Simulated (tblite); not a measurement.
# Run report: C$_{2}$F$_{2}$O$_{2}$, single-point calculation

The run: single-point calculation of C$_{2}$F$_{2}$O$_{2}$, SMILES O=C(F)C(=O)F. Method and program: GFN2-xTB, R-SCC (tblite 0.8.0).

The atoms were displaced at random from an optimised geometry.

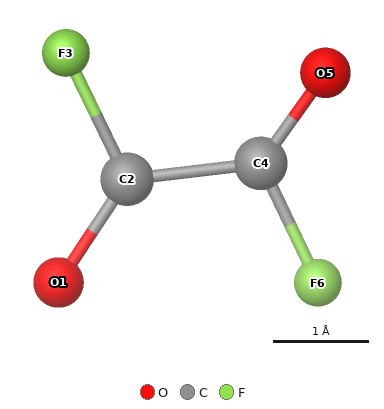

The input geometry (ball-and-stick view, seen on its broad side; atoms are numbered from 1 in the order of the input). Bond lengths as drawn: C–C 1.42 Å, C–F 1.40 to 1.49 Å and C–O 1.18 to 1.31 Å.

The input (xtb_job.py)
```python
"""GFN2-xTB single point"""
import json
import numpy as np
from tblite.interface import Calculator
from tblite.interface import symbols_to_numbers

symbols = list(map(str, np.loadtxt("input.xyz", skiprows=2, usecols=0, dtype=str, ndmin=1)))
numbers = np.array(symbols_to_numbers(symbols))
positions = np.loadtxt("input.xyz", skiprows=2, usecols=(1, 2, 3), ndmin=2) / 0.5291772

calculator = Calculator("GFN2-xTB", numbers, positions, charge=0, uhf=0)
res = calculator.singlepoint()

print(f"Total energy: {res.get('energy') * 2625.4996:.8f} kJ/mol")
eps = np.atleast_2d(res.get("orbital-energies")) * 27.211386
occ = np.atleast_2d(res.get("orbital-occupations"))
filled = occ.sum(axis=0) if eps.shape[0] == 1 else occ[0]
homo = np.nonzero(filled > 0.5)[0].max()
print("  MO   occupation   energy/eV")
for i in range(max(0, homo - 4), min(eps.shape[1], homo + 5)):
    print(f"{i + 1:4d} {filled[i]:10.4f} {eps[0, i]:12.4f}")
mu = res.get("dipole") * 2.541746
print(f"dipole: {np.linalg.norm(mu):.4f} D, components " + " ".join(f"{c:.4f}" for c in mu))
q = res.get("charges")
print("Charges:", " ".join(f"{s}{i + 1}={c:+.4f}" for i, (s, c) in enumerate(zip(symbols, q))))
out = {k: np.asarray(res.get(k)).tolist() for k in ("energy", "gradient", "charges", "dipole", "orbital-energies", "orbital-occupations")}
out.update(symbols=symbols, positions=(positions * 0.529177210903).tolist())
json.dump(out, open("results.json", "w"))
```

File input.xyz
```
6

O     -1.309836    -0.621564    -1.092297
C     -0.351499    -0.550170    -0.207519
F      0.242394    -1.789837     0.365550
C      0.365446     0.569620     0.279373
O      1.312855     0.655913     0.981830
F     -0.174538     1.728514    -0.288593
```

Command:
```bash
python xtb_job.py
```

Output
```
------------------------------------------------------------
  cycle        total energy    energy error   density error
------------------------------------------------------------
      1     -21.11288617785  -2.1212622E+01   3.6612072E-01
      2     -21.59438759662  -4.8150142E-01   1.9331402E-01
      3     -21.77964898258  -1.8526139E-01   9.3404350E-02
      4     -21.79317654633  -1.3527564E-02   3.9674346E-02
      5     -21.79464719937  -1.4706530E-03   7.1997775E-03
      6     -21.79495563988  -3.0844050E-04   1.2187255E-03
      7     -21.79495867403  -3.0341564E-06   6.5153716E-04
      8     -21.79495879130  -1.1726131E-07   2.4488558E-04
      9     -21.79495900726  -2.1596757E-07   6.1115119E-05
     10     -21.79495901360  -6.3367480E-09   2.1480989E-05
     11     -21.79495901558  -1.9796929E-09   3.1345851E-06
------------------------------------------------------------

 total:                                   0.003 sec
Total energy: -57222.65617742 kJ/mol
  MO   occupation   energy/eV
  13     2.0000     -15.4788
  14     2.0000     -15.1986
  15     2.0000     -15.1559
  16     2.0000     -15.0308
  17     2.0000     -14.1770
  18     0.0000     -11.8223
  19     0.0000      -7.9151
  20     0.0000      -5.2961
  21     0.0000      -0.5025
dipole: 0.2966 D, components -0.0091 0.1172 0.2723
Charges: O1=-0.2007 C2=+0.3414 F3=-0.1689 C4=+0.3879 O5=-0.1908 F6=-0.1689
```

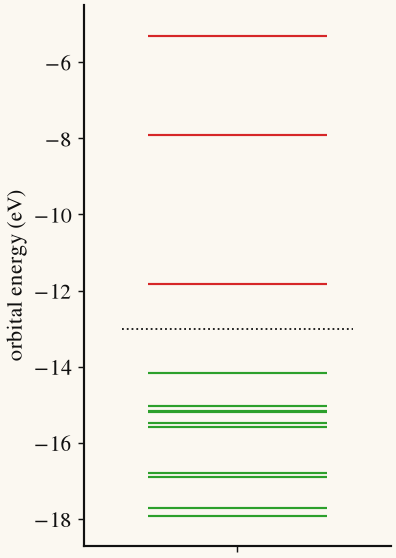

Orbital energies near the frontier; the dotted line parts filled from empty levels, and levels within 0.02 eV of each other stand side by side. Highest filled −14.18 eV, lowest empty −11.82 eV, 2.36 eV apart.

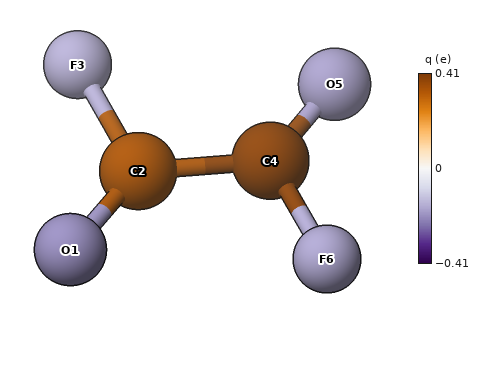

Mulliken charges, as the colour of each atom (ball-and-stick view, seen at a tilt; atoms are numbered from 1 in the order of the input). By element: O −0.20 to −0.19, C +0.34 to +0.39 and F −0.17 e.

Results in brief

| quantity | value |
| --- | --- |
| outcome | converged |
| total energy | −21.794959 hartree |
| basis functions | 24 |
| largest force | 8.800 eV/Å |
| HOMO | −14.18 eV |
| LUMO | −11.82 eV |
| dipole moment | 0.30 D |
| hardware | 1 thread of Arm Neoverse V1, 24 GiB of memory available, shared host |
| peak memory | 0.11 GiB |

Cost: the tblite run behind this (6 atoms in its input) took 0.16 s (wall time) on one thread of Arm Neoverse V1. The machine was shared with other jobs.
